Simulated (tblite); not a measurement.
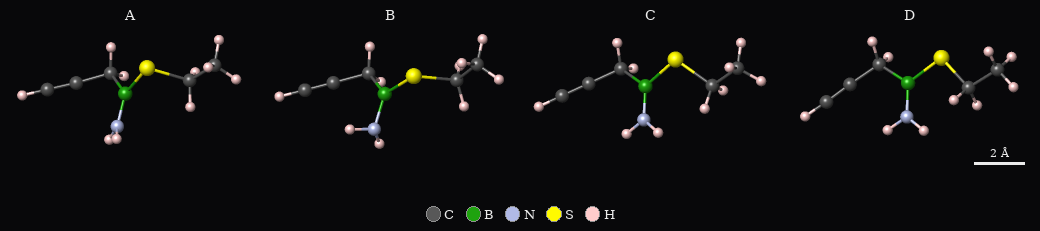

4 geometries from one relaxation of C5H10BNS, in shuffled order. Style: ball-and-stick. Shown at a tilt.

All numbers below come from GFN2-xTB geometry optimisation, gas phase in tblite 0.8.0. 

Order the frames from highest to lowest energy.

B, A, C, D. They are steps 0, 23, 80, 165, at +43.7 kcal/mol, +13.9 kcal/mol, +3.31 kcal/mol relative to the last. Over 165 geometry steps the energy falls by 43.7 kcal/mol. The largest move after the best rigid fit is that of an H atom, 2.20 Å. By element the largest moves are H 2.20 Å, S 1.28 Å, N 0.82 Å, C 0.61 Å, B 0.60 Å. Some distances before and after: B–N 1.503 → 1.386 Å, C–C 1.495 → 1.446 Å, B–S 1.856 → 1.809 Å, C–H 1.128 → 1.087 Å. Among the angles between lasting bonds that change: B–N–H 108.4° → 126.1°, B–S–C 111.3° → 103.8°, B–N–H 113.4° → 120.7°. Among other motions, groups turn about B–S by about 90°, C–C by about 40°, B–C by about 25°.

Timing: the GFN2-xTB geometry optimisation behind this (18 atoms in its input) needed 2 s on one thread of Arm Neoverse N1, with a peak memory of 0.18 GiB. The host was shared with other jobs, which can slow a run.
